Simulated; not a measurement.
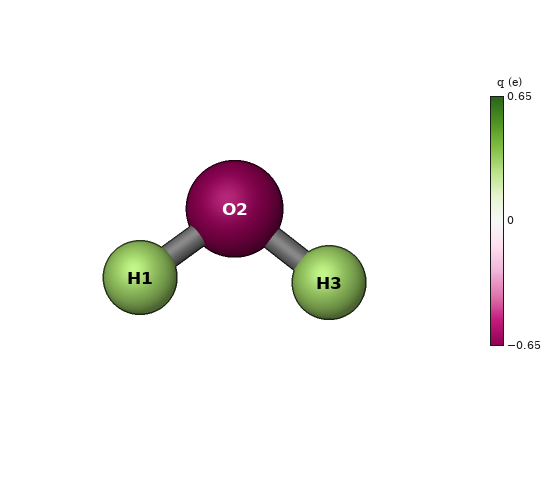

Atoms are coloured by their Mulliken charges. The geometry was computed by an optimisation with PBE0-D4/def2-TZVP. Method: RKS PBE0-D4/def2-TZVP.

Give the Mulliken charges atom by atom.

```
atom  value (e)
  H1       0.32
  O2      −0.65
  H3       0.32
```

Mulliken values depend strongly on the basis set and can even reverse the polarity of a bond.

Time and hardware: the PBE0-D4/def2-TZVP vibrational analysis behind this (3 atoms in its input) needed 0.4 s on 8 threads of Arm Neoverse V2. The host was shared, so the time is rough. The program was a development build.
